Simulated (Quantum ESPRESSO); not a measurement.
# Vibrational modes of LiLaO₂

LiLaO₂ (space group P4̄m2, No. 115); a = 3.986 Å and c = 3.518 Å. The arrows show how the atoms move in two of the vibrations at the zone centre; half a period later all arrows turn round. Modes computed with PBE in Quantum ESPRESSO (a plane-wave cutoff of 612 eV and 6 × 6 × 6 k-points), at the computed lattice constants.

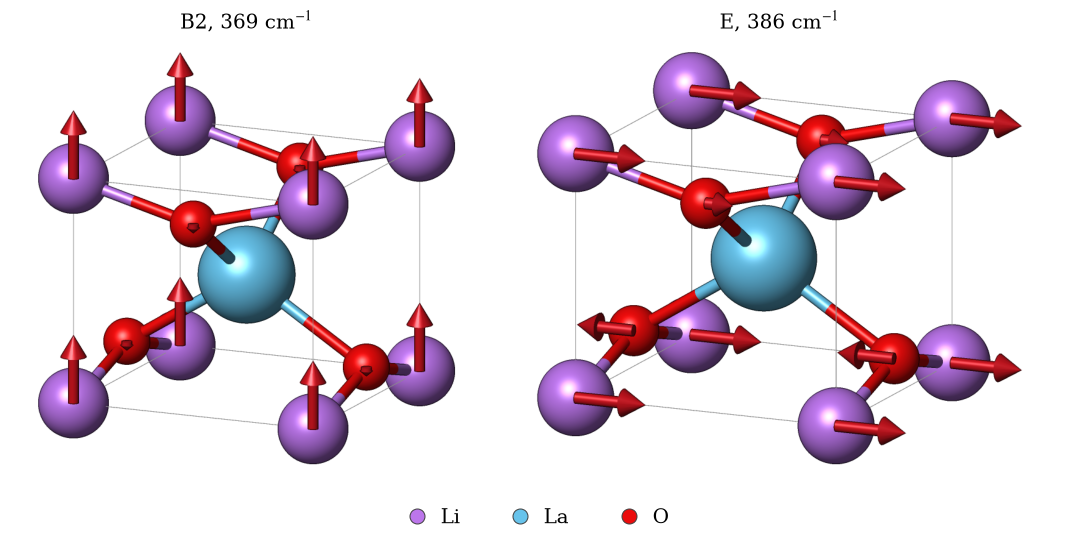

The B2 mode at 369 cm⁻¹: Li has 91 % of the kinetic energy. The E mode at 386 cm⁻¹ is twofold, so the motion can also point elsewhere; in it only Li and O atoms move. For polar vibrations these are the transverse frequencies; the longitudinal partner, which the crystal's own electric field lifts, lies higher.

This is a hypothetical crystal: its structure was drawn up for calculations, not measured.

Wall times in the study that this comes from, which may hold more runs than are used here (PBE, LiLaO2, 4 atoms, k-mesh 6×6×6, cutoff 45 Ry), on shared hosts:

| program | run | hardware | wall time |
| --- | --- | --- | --- |
| Quantum ESPRESSO's pw.x | SCF | 4 MPI ranks of Intel Xeon Platinum 8559C (Emerald Rapids) | 13 s |
| Quantum ESPRESSO's ph.x | phonons by linear response | 4 MPI ranks of Intel Xeon Platinum 8559C (Emerald Rapids) | 3.8 min |
| Quantum ESPRESSO's dynmat.x | zone-centre modes, IR and Raman | 1 thread of Intel Xeon Platinum 8559C (Emerald Rapids) | 0.73 s |

Each time is that of one step. Some steps read the files of earlier runs, which need not all be listed here.

[This study's Quantum ESPRESSO runs used version 7.5.]
